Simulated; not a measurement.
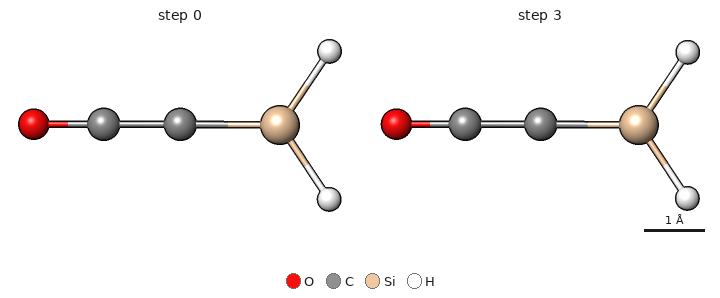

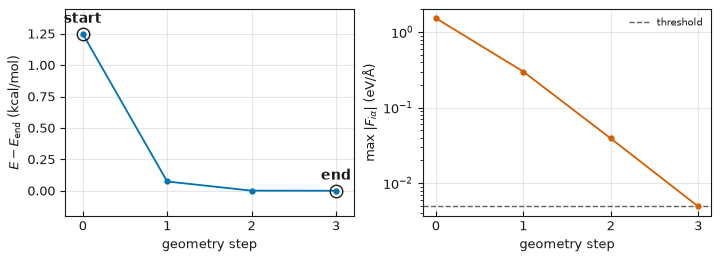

First and last geometry of a relaxation of C₂H₂OSi, with the history of the run. Style: ball-and-stick. Shown face on.



The calculation used RKS PBE0-D4/def2-TZVP. Settings: force threshold 0.005 eV/Å; at most 200 steps.

Q: What do the curves and the structures tell?

A: It converged. After 3 geometry steps the energy has fallen by 1.25 kcal/mol. The largest force component goes from 1.5 to 0.0049 eV/Å. The atom that moves furthest after the best rigid fit is the O atom (0.046 Å). By element the largest moves are O 0.046 Å, H 0.035 Å, C 0.026 Å, Si 0.019 Å. Some distances before and after: C–Si 1.685 → 1.658 Å, H–Si 1.499 → 1.479 Å, C–O 1.184 → 1.164 Å, C–C 1.295 → 1.277 Å.

```tsv
step	E − E(0), kcal/mol	largest force component, eV/Å
0	0.00	1.5345
1	-1.18	0.3011
2	-1.25	0.0392
3	-1.25	0.0049
```

The PBE0-D4/def2-TZVP run behind this (6 atoms in its input) took 12 s (wall time) on 2 threads of Arm Neoverse V1. The command was `dft run in.yaml --threads 2 --pin off --events-out ev --progress --plain --max-ram 4352MiB`. The host was shared with other jobs. The program was a development build.
